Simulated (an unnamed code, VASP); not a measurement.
# MgSe (MgSe (001), 5 units) in two plane-wave programs, part 2 of 2

Aim: how closely do two programs agree when they are given the same cell, functional and k mesh?  The structure shown is the end of the VASP relaxation below.

VASP 6.6.1 and the unnamed code.

So far: The starting structure; VASP: relaxation, PBE.

## 3. The unnamed code: single point, PBE

Level of this step: the unnamed code beside VASP: Kohn-Sham DFT, plane waves, PBE (unnamed code).

The unnamed code runs on its default PAW (the set named soft_2) files.

The same cell, functional, mesh and smearing now go to the unnamed code, which takes its cutoff from its data sets.

input.yaml

```yaml
crystal:
  lattice:
    - [3.86080303, 0.0, 0.0]
    - [0.0, 3.86080303, 0.0]
    - [0.0, 0.0, 28.92]
  atoms:
    - { symbol: Mg, position: [0.5, 0.5, 0.31461941] }
    - { symbol: Mg, position: [0.0, 0.0, 0.40169614] }
    - { symbol: Mg, position: [0.5, 0.5, 0.5] }
    - { symbol: Mg, position: [0.0, 0.0, 0.59830386] }
    - { symbol: Mg, position: [0.5, 0.5, 0.68538059] }
    - { symbol: Se, position: [0.0, 0.0, 0.30553295] }
    - { symbol: Se, position: [0.5, 0.5, 0.40559389] }
    - { symbol: Se, position: [0.0, 0.0, 0.5] }
    - { symbol: Se, position: [0.5, 0.5, 0.59440611] }
    - { symbol: Se, position: [0.0, 0.0, 0.69446705] }
hamiltonian:
  xc: pbe
  pseudopotentials: { kind: paw }
kpoints:
  mp_grid: { grid: [8, 8, 1] }
scf:
  occupations: { method: gaussian, width: 0.05 }
  n_extra_bands: 6
efield:
  axis: 3
  dipole_correction: true
  ramp_width: 0.04
output:
  forces: true
  eigenvalues: true
```

The run is started by

```sh
$ dft run input.yaml --threads 4 --pin off --max-ram 9216MiB --backend cpu --events-out ev --progress --plain --runs-dir out
```

Numbers of over 12 decimals in the logs are rounded to 6 here.

The program printed:

```text
scf.n_extra_bands = 6 over 65 filled bands (N_el = 130.0): the run solves 71 bands
Engine: dft, x86_64-unknown-linux-gnu
Pseudopotentials: kind: paw
Pseudopotential: Mg, paw, valence charge 10, recommended cutoff 420 eV (normal), Mg.paw
Pseudopotential: Se, paw, valence charge 16, recommended cutoff 420 eV (normal), Se.paw
Functional definition: PBE
  parameter kappa = 0.804
  parameter beta = 0.066725
  exchange = pbe_x(kappa = kappa, mu = beta*pi^2/3)
  correlation = pbe_c(beta = beta)
Crystal: 10 atoms, lattice volume = 431.076 Å³
Basis set: ecut = 420 eV, 8497 PW (Γ), exchange–correlation on 54×54×400 points (8 copies of the dense FFT grid, shifted against one another)
Bands: 71, of which v1, the nominal top of the filled ones, is band 65 counted from 1 (64 counted from 0)
Symmetry: 8 space group operations
k-points: 15 of 64
Non-local potential: Mg, projectors of the file, l = 0: 3, l = 1: 2, l = 2: 1
Non-local potential: Se, projectors of the file, l = 0: 2, l = 1: 2, l = 2: 3, l = 3: 1
PAW form: soft (Blöchl's): semilocal exchange-correlation on the pseudo side does not see the compensation charge
PAW one-centre angular grid: Mg, 110 points (default); XC on 64 Gauss nodes
PAW one-centre angular grid: Se, 590 points (default); XC on 64 Gauss nodes
Initial density: superposition of atomic densities (neutral atoms: chi_scale 0, normalization atom), corrected by the library's trained network
Initial wavefunctions: pseudopotential atomic-orbital guess
Functional: x = pbe(κ = 0.804, μ = 0.219515), c = pbe(β = 0.066725)
SCF iter   1: F=—  HF=-36976.248612 eV  |F-HF|=—  |Δ(HF+E_count)|=         —  Δρ=8.96e-4  dr2=1.24e-2  ethr=1.77e-3  p=0.000 e·Å  D=1.44e-14 V/Å  ΔV_dip=-0.00 eV  dr2_dipole=1.08e-9  V_vac-E_F(+/−)=4.35/4.35 eV  ⟨swp⟩=8.5  Hψ=4672  notcnv=0
efield: sawtooth ramp at fractional position 0.9800 (placed from the atoms, in the widest stretch of the axis that holds none; the zero of the levels goes with the place), width 0.0400; the density the first Hamiltonian is built on has a dipole p = 0.000 e·Å; the dipole correction subtracts the counter field D = 1.44e-14 V/Å, which shifts the + side's vacuum level by -0.00 eV against the − side's; the planar-averaged density in the ramp window peaks in size at 1.1e-5 e/Å³
preconditioner: auto → Resta (q_TF=auto, 2.234 Å⁻¹)  ε∞=2.7  [insulator: Δε(μ)=1.781 eV  Ē_g=8.568 eV  σ=0.050 eV  W_gap=1.00  n_scr=80 (ndim 8)  ℏωp=11.3 eV  f_vac=0.499  D(μ)=0.00/eV (n_scr^D=0)  ε∞_Penn≈2.7  vacuum switching on, ρ_ref=5.3e-3 e/Å³]
SCF iter   2: F=—  HF=-36976.247712 eV  |F-HF|=—  |Δ(HF+E_count)|=   9.00e-4  Δρ=4.48e-4  dr2=1.42e-3  ethr=9.56e-6  p=0.000 e·Å  D=7.54e-6 V/Å  ΔV_dip=-0.00 eV  dr2_dipole=6.88e-10  V_vac-E_F(+/−)=4.42/4.42 eV  ⟨swp⟩=2.3  Hψ=1644  notcnv=0  defer=12
SCF iter   3: F=—  HF=-36976.248003 eV  |F-HF|=—  |Δ(HF+E_count)|=   2.92e-4  Δρ=2.18e-4  dr2=3.01e-4  ethr=1.09e-6  p=0.000 e·Å  D=1.71e-6 V/Å  ΔV_dip=-0.00 eV  dr2_dipole=2.31e-11  V_vac-E_F(+/−)=4.41/4.41 eV  ⟨swp⟩=2.0  Hψ=1311  notcnv=0  defer=12
SCF iter   4: F=—  HF=-36976.248174 eV  |F-HF|=—  |Δ(HF+E_count)|=   1.71e-4  Δρ=5.78e-5  dr2=1.91e-5  ethr=2.32e-7  p=0.000 e·Å  D=1.47e-6 V/Å  ΔV_dip=-0.00 eV  dr2_dipole=1.45e-10  V_vac-E_F(+/−)=4.42/4.42 eV  ⟨swp⟩=2.0  Hψ=1332  notcnv=0  defer=12
SCF iter   5: F=—  HF=-36976.247922 eV  |F-HF|=—  |Δ(HF+E_count)|=   2.52e-4  Δρ=1.75e-5  dr2=1.62e-6  ethr=1.47e-8  p=-0.000 e·Å  D=-1.52e-6 V/Å  ΔV_dip=0.00 eV  dr2_dipole=1.54e-10  V_vac-E_F(+/−)=4.42/4.42 eV  ⟨swp⟩=2.0  Hψ=1798  notcnv=0  defer=12
SCF iter   6: F=-36976.247922 eV  HF=-36976.247922 eV  |F-HF|=3.70e-7  |Δ(HF+E_count)|=   8.53e-8  Δρ=4.30e-6  dr2=9.30e-8  ethr=7.69e-11  p=0.000 e·Å  D=1.11e-6 V/Å  ΔV_dip=-0.00 eV  dr2_dipole=6.87e-11  V_vac-E_F(+/−)=4.42/4.42 eV  ⟨swp⟩=10.9  Hψ=6142  notcnv=0
SCF 1 converged in 6 iterations: F = -36976.247922 eV  dr2 = 9.30e-8
  greatest PAW one-centre occupation: 1.000 electrons in one spin orbital (limit 2), on the Mg atom at site 2 (counted from 0), in its partial waves of l = 0
SCF converged after 6 iterations
Free energy (F): -36976.247922 eV
Harris-Foulkes:  -36976.247922 eV  (|F-HF|=3.70e-7)
Internal energy: -36976.247922 eV  (E = F + TS)
E sigma→0 (E₀):  -36976.247922 eV
Fermi energy:    1.692946 eV
Dipole field:    D = -0.000006 V/Å  (p = -0.000015 e·Å, saw-weighted, corrected)
Work function:   Φ+ = 4.4227 eV   Φ− = 4.4225 eV
Levels:          The Fermi level and band energies are counted from a zero that moves with the ramp; work functions are not
--- Per-component energies (eV) ---
  E_band       = -4390.562636
  E_kinetic    = 979.877526
  E_local      = -158062.855173  (includes V_loc(G=0)·N_el)
  E_nonlocal   = -2506.739052
  E_hartree    = 77464.775803
  E_xc         = -671.299030
  E_vxc        = -685.039159  (∫ρ·V_xc dr)
  E_paw        = -11018.271511  (= ΣΔE_a)
  E_vpaw       = 954.652950  (= ΣTr[D̂ρ^β])
  E_aug_tail   = -0.002989  (compensation charges beyond the density's cutoff)
  E_efield     = 0.000000  (sawtooth field / dipole correction)
  E_vefield    = 0.000000  (∫n·V_field dr)
  E_ewald      = 56838.266503
  E_smearing   = -0.000000  (= −TS)
  E_closure    = -0.000000  (closes the sum)
  Σ components = -36976.247922   (vs F -36976.247922, Δ=0.00e0)
--- Forces (eV/Å), atoms counted from 1 ---
  atom   1  Mg    -0.00000000     0.00000000    -0.01809777
  atom   2  Mg     0.00000000     0.00000000    -0.00820372
  atom   3  Mg    -0.00000000     0.00000000    -0.00000697
  atom   4  Mg    -0.00000000     0.00000000     0.00819214
  atom   5  Mg     0.00000000     0.00000000     0.01809107
  atom   6  Se    -0.00000000     0.00000000    -0.01246191
  atom   7  Se    -0.00000000     0.00000000     0.00600698
  atom   8  Se     0.00000000     0.00000000     0.00000816
  atom   9  Se     0.00000000     0.00000000    -0.00599268
  atom  10  Se     0.00000000     0.00000000     0.01246837
  max |Σ_I F_I| component: 3.66e-6 eV/Å
--- Band table (eV; the first three rows and the last of 15) ---
  k-point 0: bands = [... 61 lower, 0.4344, 0.4403, 0.7659, 0.7659, 2.9480, 3.2524, 3.4395, 4.2212, ... 2 higher]
  k-point 1: bands = [... 61 lower, 0.4083, 0.4701, 0.6854, 0.7723, 3.4773, 3.8577, 3.8696, 4.5243, ... 2 higher]
  k-point 2: bands = [... 61 lower, 0.3958, 0.4032, 0.5487, 0.7597, 4.1885, 4.4452, 4.6635, 4.9829, ... 2 higher]
  k-point 14: bands = [... 61 lower, -1.1206, -1.0946, -0.3033, -0.1314, 2.6117, 3.0122, 3.2866, 4.3078, ... 2 higher]
```

Wall time 6 s (4 threads of Intel Xeon Platinum 8559C (Emerald Rapids), shared host); peak memory 1.2 GiB.

In the SCF lines HF is the Harris–Foulkes energy and dr2 the Hartree energy of the density residual, in eV; the loop may stop once dr2 is under the threshold and the program's other checks hold. Hψ counts applications of the Hamiltonian.

## 4. Comparison

Known differences besides the PAW data sets themselves: the data sets hold 130 valence electrons in the unnamed code (default PAW (the set named soft_2) files) and 40 in VASP; the cutoff is 420 eV in the unnamed code and 300 eV in VASP (PREC = Normal); VASP leaves aspherical gradient terms in its spheres out (LASPH is not set), the unnamed code keeps them. Total energies have different zeros and are not compared.

Both answers:

```
              quantity  unnamed  VASP  difference
gap on the k mesh (eV)   1.839  1.813      +0.026
```

At this near-relaxed geometry the largest component of a force difference is 6 meV/Å.

## 5. The unnamed code: band structure, PBE

Levels along a path test the potential and the projectors away from the mesh points.

input.yaml

```yaml
crystal:
  lattice:
    - [3.86080303, 0.0, 0.0]
    - [0.0, 3.86080303, 0.0]
    - [0.0, 0.0, 28.92]
  atoms:
    - { symbol: Mg, position: [0.5, 0.5, 0.3146194104] }
    - { symbol: Mg, position: [0.0, 0.0, 0.4016961385] }
    - { symbol: Mg, position: [0.5, 0.5, 0.5] }
    - { symbol: Mg, position: [0.0, 0.0, 0.5983038615] }
    - { symbol: Mg, position: [0.5, 0.5, 0.6853805896] }
    - { symbol: Se, position: [0.0, 0.0, 0.3055329535] }
    - { symbol: Se, position: [0.5, 0.5, 0.4055938949] }
    - { symbol: Se, position: [0.0, 0.0, 0.5] }
    - { symbol: Se, position: [0.5, 0.5, 0.5944061051] }
    - { symbol: Se, position: [0.0, 0.0, 0.6944670465] }
hamiltonian:
  xc: pbe
  pseudopotentials: { kind: paw }
kpoints:
  mp_grid: { grid: [8, 8, 1] }
  band_path:
    path:
      - [0.5, 0.5, 0.0]
      - [0.46154, 0.46154, 0.0]
      - [0.42308, 0.42308, 0.0]
      - [0.34615, 0.34615, 0.0]
      - [0.30769, 0.30769, 0.0]
      - [0.23077, 0.23077, 0.0]
      - [0.19231, 0.19231, 0.0]
      - [0.15385, 0.15385, 0.0]
      - [0.07692, 0.07692, 0.0]
      - [0.03846, 0.03846, 0.0]
      - [0.0, 0.0, 0.0]
      - [0.0, 0.03846, 0.0]
      - [0.0, 0.07692, 0.0]
      - [0.0, 0.15385, 0.0]
      - [0.0, 0.19231, 0.0]
      - [0.0, 0.26923, 0.0]
      - [0.0, 0.30769, 0.0]
      - [0.0, 0.38462, 0.0]
      - [0.0, 0.42308, 0.0]
      - [0.0, 0.46154, 0.0]
      - [0.0, 0.5, 0.0]
      - [0.03846, 0.5, 0.0]
      - [0.11538, 0.5, 0.0]
      - [0.15385, 0.5, 0.0]
      - [0.19231, 0.5, 0.0]
      - [0.26923, 0.5, 0.0]
      - [0.30769, 0.5, 0.0]
      - [0.38462, 0.5, 0.0]
      - [0.42308, 0.5, 0.0]
      - [0.5, 0.5, 0.0]
    npoints: 1
scf:
  occupations: { method: gaussian, width: 0.05 }
  n_extra_bands: 11
efield:
  axis: 3
  dipole_correction: true
  ramp_width: 0.04
output:
  forces: true
  eigenvalues: true
  write_density: true
  write_potential: true
  elf: true
  volumetric_format: npy
```

The program printed:

```text
[...]
Crystal: 10 atoms, lattice volume = 431.076 Å³
Basis set: ecut = 420 eV, 8497 PW (Γ), exchange–correlation on 54×54×400 points (8 copies of the dense FFT grid, shifted against one another)
Bands: 76, of which v1, the nominal top of the filled ones, is band 65 counted from 1 (64 counted from 0)
Symmetry: 8 space group operations
k-points: 15 of 64
[...]
k-point 0: bands = [... 61 lower, 0.4343, 0.4402, 0.7658, 0.7658, 2.9479, 3.2523, 3.4394, 4.2211, ... 7 higher]
  k-point 1: bands = [... 61 lower, 0.4082, 0.4700, 0.6853, 0.7722, 3.4772, 3.8575, 3.8695, 4.5242, ... 7 higher]
  k-point 2: bands = [... 61 lower, 0.3957, 0.4032, 0.5486, 0.7596, 4.1885, 4.4450, 4.6633, 4.9828, ... 7 higher]
  k-point 14: bands = [... 61 lower, -1.1207, -1.0947, -0.3035, -0.1315, 2.6116, 3.0120, 3.2865, 4.3077, ... 7 higher]
[key lines of the parts left out:]
SCF converged after 7 iterations
Free energy (F): -36976.247922 eV
Fermi energy:    1.692848 eV
Dipole field:    D = 0.000153 V/Å  (p = 0.000364 e·Å, saw-weighted, corrected)
Work function:   Φ+ = 4.4206 eV   Φ− = 4.4251 eV
```

Run time: 13 s. Hardware: 4 threads; peak memory 1.5 GiB.

## 6. VASP: band structure, PBE

The same cell, functional, mesh and smearing now go to VASP, with its own data sets and cutoff.

INCAR

```
SYSTEM = MgSe
PREC = Normal
ENCUT = 300
EDIFF = 1E-06
NELM = 120
ISMEAR = 0
SIGMA = 0.05
LREAL = .FALSE.
ALGO = Fast
GGA = PE
NBANDS = 44
LORBIT = 11
LWAVE = .FALSE.
LCHARG = .TRUE.
IDIPOL = 3
LDIPOL = .TRUE.
DIPOL = 0.5 0.5 0.5
LVHAR = .TRUE.
LVACPOTAV = .TRUE.
LELF = .TRUE.
NEDOS = 1500
```

POSCAR

```
MgSe
1.0
    3.8608030300      0.0000000000      0.0000000000
    0.0000000000      3.8608030300      0.0000000000
    0.0000000000      0.0000000000     28.9200000000
Mg Se
5 5
Direct
    0.5000000000      0.5000000000      0.3146194104
    0.0000000000      0.0000000000      0.4016961385
    0.5000000000      0.5000000000      0.5000000000
    0.0000000000      0.0000000000      0.5983038615
    0.5000000000      0.5000000000      0.6853805896
    0.0000000000      0.0000000000      0.3055329535
    0.5000000000      0.5000000000      0.4055938949
    0.0000000000      0.0000000000      0.5000000000
    0.5000000000      0.5000000000      0.5944061051
    0.0000000000      0.0000000000      0.6944670465
```

KPOINTS

```
Automatic mesh
0
Gamma
8 8 1
0 0 0
```

KPOINTS_OPT

```
Line mode
14
Line-mode
Reciprocal
  0.50000000   0.50000000   0.00000000 M
  0.00000000   0.00000000   0.00000000 GAMMA

  0.00000000   0.00000000   0.00000000 GAMMA
  0.00000000   0.50000000   0.00000000 X

  0.00000000   0.50000000   0.00000000 X
  0.50000000   0.50000000   0.00000000 M
```

The projector-augmented-wave data sets are Mg and Se (PBE family, release 64).

The run is started by

```sh
$ mpirun -np 4 vasp_std
```

The program printed:

```text
[banner, memory and clock lines left out]
running    4 mpi-ranks, on    1 nodes
[...]
LDA part: xc-table for (Slater+PW92), standard interpolation
 POSCAR, INCAR and KPOINTS ok, starting setup
[...]
entering main loop
       N       E                     dE             d eps       ncg     rms          rms(c)
DAV:   1     0.166860626308E+03    0.16686E+03   -0.95700E+03  1320   0.440E+02
DAV:   2    -0.159227403190E+02   -0.18278E+03   -0.17318E+03  1844   0.112E+02
DAV:   3    -0.381488473962E+02   -0.22226E+02   -0.21999E+02  1616   0.398E+01
DAV:   4    -0.386979219223E+02   -0.54907E+00   -0.54854E+00  1768   0.744E+00
[...]
RMM:  20    -0.368778196400E+02   -0.56187E-05   -0.10430E-07  1295   0.762E-04    0.358E-04
RMM:  21    -0.368778218327E+02   -0.21926E-05   -0.30618E-08  1190   0.567E-04    0.112E-04
RMM:  22    -0.368778223411E+02   -0.50847E-06   -0.10127E-08  1120   0.504E-04
|                                                                             |
[...]
1 F= -.36877822E+02 E0= -.36877822E+02  d E =-.199890E-10
 Start KPOINTS_OPT (optional k-point list driver)
k-point batch [1-15\42]
       N       E                     dE             ncg
DAV:   1    -0.596829304930E+03   -0.83926E+04     1320
DAV:   2    -0.309882832560E+04   -0.25020E+04     1776
DAV:   3    -0.340962361043E+04   -0.31080E+03     1672
DAV:   4    -0.341722484648E+04   -0.76012E+01     1664
DAV:   5    -0.341734662059E+04   -0.12177E+00     1648
DAV:   6    -0.341734938173E+04   -0.27611E-02     1688
DAV:   7    -0.341734948171E+04   -0.99982E-04     1736
DAV:   8    -0.341734948480E+04   -0.30866E-05     1448
DAV:   9    -0.341734948501E+04   -0.20490E-06     1088
[...]
k-point batch [31-42\42]
       N       E                     dE             ncg
DAV:   1     0.168708899209E+04   -0.11940E+05     1056
DAV:   2    -0.276904857568E+03   -0.19640E+04     1416
DAV:   3    -0.508469622792E+03   -0.23156E+03     1280
DAV:   4    -0.514265854799E+03   -0.57962E+01     1376
DAV:   5    -0.514357192194E+03   -0.91337E-01     1360
DAV:   6    -0.514359243610E+03   -0.20514E-02     1372
DAV:   7    -0.514359312345E+03   -0.68735E-04     1348
DAV:   8    -0.514359315456E+03   -0.31113E-05     1328
DAV:   9    -0.514359315594E+03   -0.13764E-06      924
```

OUTCAR, selected parts (step 6):

```text
  Total       -1.0354664     -1.0354664      0.2164339      0.0000000     -0.0000000      0.0000000
  in kB       -3.8485134     -3.8485134      0.8044190      0.0000000     -0.0000000      0.0000000
  external PRESSURE =      -2.2975359 kB  Pullay stress =       0.0000000 kB

 POSITION                                       TOTAL-FORCE (eV/Angst)
 -----------------------------------------------------------------------------------
      1.93040      1.93040      9.09879         0.000000      0.000000     -0.011856
      0.00000      0.00000     11.61705         0.000000      0.000000     -0.006814
      1.93040      1.93040     14.46000         0.000000      0.000000     -0.000000
      0.00000      0.00000     17.30295         0.000000      0.000000      0.006814
      1.93040      1.93040     19.82121         0.000000      0.000000      0.011856
      0.00000      0.00000      8.83601         0.000000     -0.000000     -0.010289
      1.93040      1.93040     11.72978         0.000000      0.000000      0.007123
      0.00000      0.00000     14.46000         0.000000      0.000000     -0.000000
      1.93040      1.93040     17.19022         0.000000      0.000000     -0.007123
      0.00000      0.00000     20.08399         0.000000      0.000000      0.010289
 -----------------------------------------------------------------------------------
    total drift:                               -0.000000     -0.000000     -0.000000

  FREE ENERGIE OF THE ION-ELECTRON SYSTEM (eV)
  ---------------------------------------------------
  free  energy   TOTEN  =       -36.8778223411 eV

  energy  without entropy=      -36.8778223411  energy(sigma->0) =      -36.87782234

[... 1 part as in an earlier step ...]

[... 2 further parts left out ...]
[key lines of the parts left out:]
E-fermi :  -1.1423
```

## 7. Side by side

The two programs side by side:

```
                     quantity  unnamed  VASP  difference
gap over the path points (eV)   1.838  1.812      +0.026
```

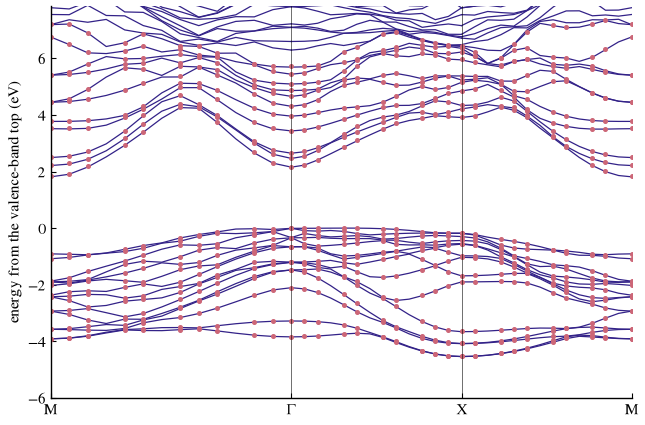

Bands from VASP (lines) and levels from the unnamed code (dots). Dots without a line are higher empty bands that the VASP plot leaves out.

Levels at points of the path, from each program's valence-band top (eV; 4 filled, then empty):

```
k (reciprocal lattice)                                 unnamed                                    VASP
     0.500 0.500 0.000  -1.89 -1.87 -1.08 -0.91 1.84 2.24 2.51  -1.90 -1.88 -1.08 -0.91 1.81 2.21 2.49
     0.462 0.462 0.000  -1.87 -1.75 -1.03 -0.92 1.93 2.29 2.56  -1.88 -1.76 -1.04 -0.93 1.90 2.26 2.54
     0.423 0.423 0.000  -1.81 -1.53 -0.94 -0.94 2.18 2.46 2.71  -1.82 -1.53 -0.95 -0.94 2.16 2.43 2.69
     0.346 0.346 0.000  -1.28 -1.16 -0.82 -0.75 2.95 3.19 3.45  -1.28 -1.17 -0.83 -0.75 2.93 3.16 3.43
     0.308 0.308 0.000  -1.17 -0.95 -0.71 -0.61 3.41 3.69 3.98  -1.17 -0.96 -0.71 -0.62 3.39 3.67 3.97
     0.231 0.231 0.000  -1.01 -0.59 -0.46 -0.35 4.28 4.39 4.70  -1.01 -0.59 -0.46 -0.35 4.26 4.38 4.68
     0.192 0.192 0.000  -0.78 -0.61 -0.29 -0.23 4.25 4.30 4.38  -0.78 -0.61 -0.29 -0.23 4.24 4.29 4.36
     0.154 0.154 0.000  -0.68 -0.55 -0.18 -0.13 3.75 3.94 3.99  -0.69 -0.55 -0.18 -0.13 3.73 3.93 3.98
     0.077 0.077 0.000  -0.52 -0.23 -0.17 -0.02 2.68 3.02 3.07  -0.53 -0.23 -0.17 -0.02 2.66 3.00 3.05
     0.038 0.038 0.000  -0.39 -0.12 -0.12 -0.05 2.32 2.63 2.77  -0.39 -0.12 -0.12 -0.05 2.30 2.61 2.75
```

At this near-relaxed geometry the largest component of a force difference is 6 meV/Å. Among the levels compared (up to four filled and three empty ones at each point), filled levels agree within 8 meV and empty ones within 28 meV.

## 8. Summary of results

| Property | Result |
| --- | --- |
| difference in gap on the k mesh (single point, PBE) | 0.026 eV |
| difference in gap over the path points (band structure, PBE) | 0.026 eV |

**Reading.** The difference in gap over the path points is 0.026 eV (band structure, PBE), within the 0.08 eV picked in this series as the mark of a large difference. How closely two codes agree says nothing of how well the functional describes the real material.

[Lines on the potential files, build, host, timing and source positions are cut from VASP's logs without a mark.]

[Logs are printed without paths, hosts, clocks, repeated set-up lines and the standing remarks that a program may print on its own settings, such as how far it seeks lower states.]

[Hosts, paths, dates, database ids (printed as entryN), source tags and the programs' standing remarks are cut or masked in the printed files.]
